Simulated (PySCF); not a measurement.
## Electronic structure of C₇H₁₂O₂Si in real space

```xyz
22

C     1.9378    2.4436   -0.3229
C     1.1300    1.6721    0.1099
C     0.1187    0.7639    0.6192
C    -1.1905    0.9536   -0.1559
Si   -2.6711   -0.0668    0.4975
O    -2.4831   -1.6450    0.2244
C     0.6361   -0.6981    0.6070
C     0.6965   -1.2706   -0.7860
C     1.9454   -0.9693   -1.5570
O    -0.2095   -1.9269   -1.2555
H     2.6470    3.1235   -0.6913
H    -0.0576    1.0285    1.6695
H    -1.4439    2.0141   -0.1172
H    -1.0189    0.7227   -1.2097
H    -3.8710    0.4264   -0.1782
H    -2.7447    0.0934    1.9520
H    -1.7920   -1.9533   -0.3854
H    -0.0449   -1.3009    1.2087
H     1.6308   -0.7152    1.0561
H     1.8593   -1.3338   -2.5774
H     2.1211    0.1057   -1.5495
H     2.7940   -1.4483   -1.0722
```

Geometry: GFN2-xTB.

All numbers below come from PBE0/pcSseg-1, SCF density, gas phase, non-relativistic in PySCF.

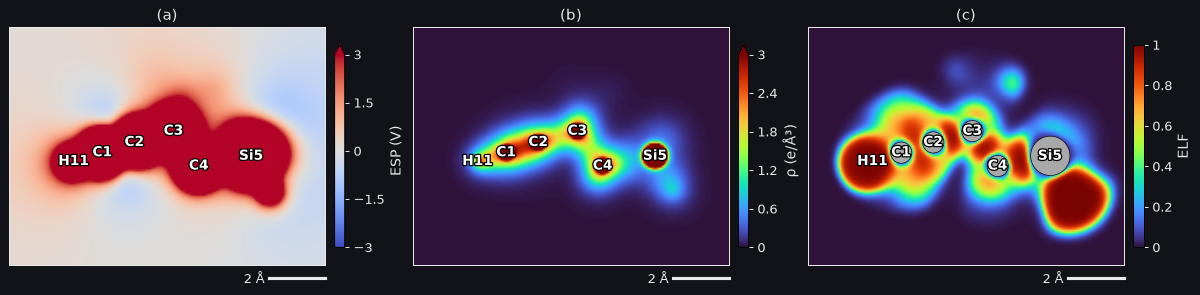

Figure 1. (a) electrostatic potential; (b) total electron density; (c) ELF on the plane of atoms C2, C3 and C4. Grey discs cover the atomic cores in the ELF map.

### Interpret the plot.

- The plane passes through C, Si and H nuclei.
- C–C (1.20 Å): the density is about 2.7 e/Å³ at the midpoint; the ELF peaks at about 0.85 between the atoms (a multiple bond).
- C–Si (1.91 Å): ρ at the midpoint is about 0.91 e/Å³; the ELF peaks at about 0.95 between the atoms, as expected for a shared electron pair.
- C–H (1.05 Å): ρ is about 2.1 e/Å³ halfway; the ELF climbs to about 1 towards the hydrogen, as it does in any bond to H: an ordinary covalent bond to hydrogen.
- In this plane, outside the dense part of the molecule, the potential is most negative (−0.9 V) near O6, which lies off the plane.

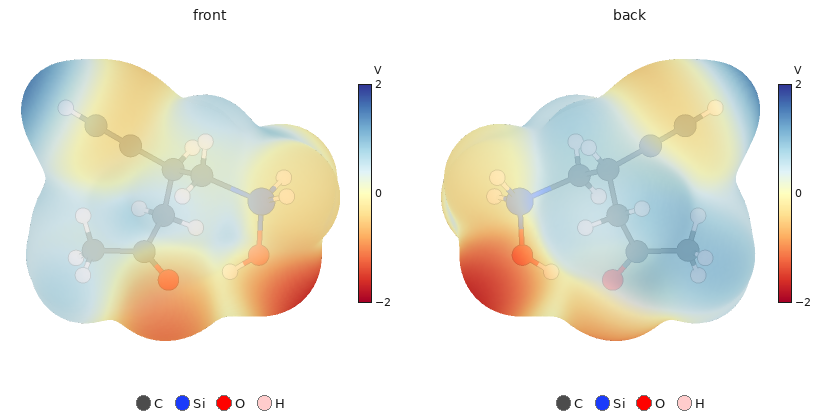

Figure 2. The electrostatic potential painted on the density surface at 0.001 e/bohr³, seen from the front and from behind; red is negative and blue positive.

### Where is the surface potential most negative and most positive?

The most negative region (about −1.6 V) lies over O6, the most positive (about +1.4 V) over H11. O6 is a likely acceptor of a hydrogen bond.

### How polar is the molecule by this calculation?

Its dipole moment is 4.13 D.

Run time: the PBE0/pcSseg-1 NMR shielding run behind this (22 atoms in its input) needed 3.4 min on one thread of Intel Xeon at 2.5 GHz, with a peak memory of 1.1 GiB. The host was shared with other jobs, which can slow a run.
